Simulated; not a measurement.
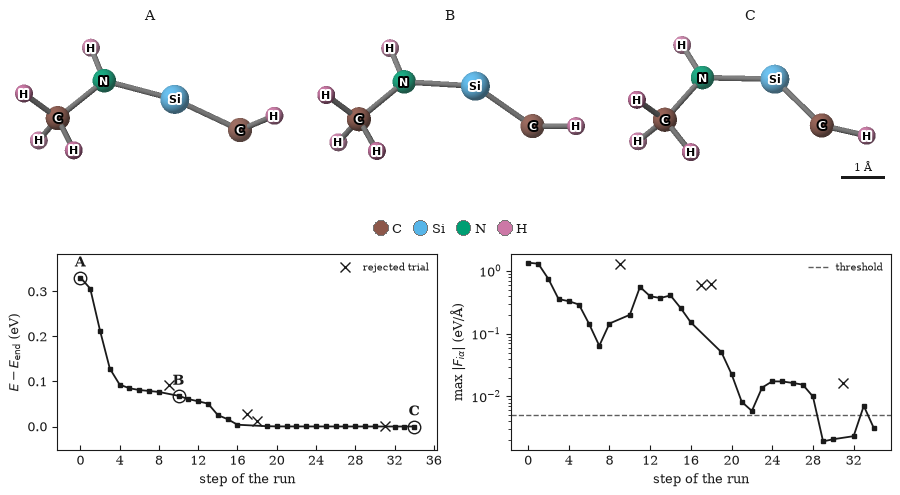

Frames of a relaxation of C₂H₅NSi, marked on the history of the run. Style: ball-and-stick. Shown at a tilt.

Computed with RKS PBE0-D4/def2-TZVP. Settings: force threshold 0.005 eV/Å; at most 200 steps.

What happens along the run?

After 30 accepted moves (34 points after the start) the energy has fallen by 0.331 eV. The largest force component goes from 1.3 to 0.0031 eV/Å. The line search rejected the trial steps at points 9, 17, 18, 31 of the run, counted from 0. The forces were under the threshold at step 29 (counted from 0), but the run went on from there. The largest move after the best rigid fit is that of a C atom, 0.71 Å. Largest moves by element: C 0.71 Å, Si 0.56 Å, H 0.50 Å, N 0.25 Å. Some distances before and after: C–Si 1.702 → 1.647 Å, N–Si 1.701 → 1.688 Å, C–H 1.089 → 1.078 Å, H–N 1.015 → 1.006 Å. Bond angles that change, for instance: C–Si–N 166.5° → 131.8°, Si–C–H 115.9° → 145.8°, Si–N–C 124.8° → 127.1°. From step 0 to 10: the Si atom moves most (0.36 Å), energy −0.263 eV. From step 10 to 34: C and Si atoms move most (0.49 Å), energy −0.068 eV.

| step | E − E(0), eV | largest force component, eV/Å | note |
| --- | --- | --- | --- |
| 0 | 0.0000 | 1.3496 |  |
| 1 | -0.0243 | 1.3004 |  |
| 2 | -0.1178 | 0.7428 |  |
| 3 | -0.2023 | 0.3552 |  |
| 4 | -0.2379 | 0.3291 |  |
| 5 | -0.2460 | 0.2909 |  |
| 6 | -0.2498 | 0.1427 |  |
| 7 | -0.2520 | 0.0642 |  |
| 8 | -0.2541 | 0.1450 |  |
| 9 | -0.2381 | 1.2679 | rejected |
| 10 | -0.2628 | 0.1996 |  |
| 11 | -0.2700 | 0.5547 |  |
| 13 | -0.2801 | 0.3697 |  |
| 14 | -0.3055 | 0.4060 |  |
| 15 | -0.3146 | 0.2557 |  |
| 16 | -0.3270 | 0.1511 |  |
| 18 | -0.3190 | 0.6069 | rejected |
| 19 | -0.3302 | 0.0509 |  |
| 20 | -0.3307 | 0.0228 |  |
| 21 | -0.3308 | 0.0082 |  |
| 23 | -0.3308 | 0.0138 |  |
| 24 | -0.3309 | 0.0174 |  |
| 25 | -0.3309 | 0.0173 |  |
| 26 | -0.3309 | 0.0164 |  |
| 28 | -0.3309 | 0.0100 |  |
| 29 | -0.3309 | 0.0019 |  |
| 30 | -0.3309 | 0.0021 |  |
| 31 | -0.3309 | 0.0165 | rejected |
| 33 | -0.3309 | 0.0071 |  |
| 34 | -0.3309 | 0.0031 |  |

Time and hardware: the PBE0-D4/def2-TZVP relaxation behind this (9 atoms in its input) took 1.8 min (wall time) on 2 threads of Arm Neoverse V2. Command: `dft run in.yaml --threads 2 --pin off --events-out ev --progress --plain --max-ram 4352MiB`. The host was shared, so the time is rough. The program was a development build.
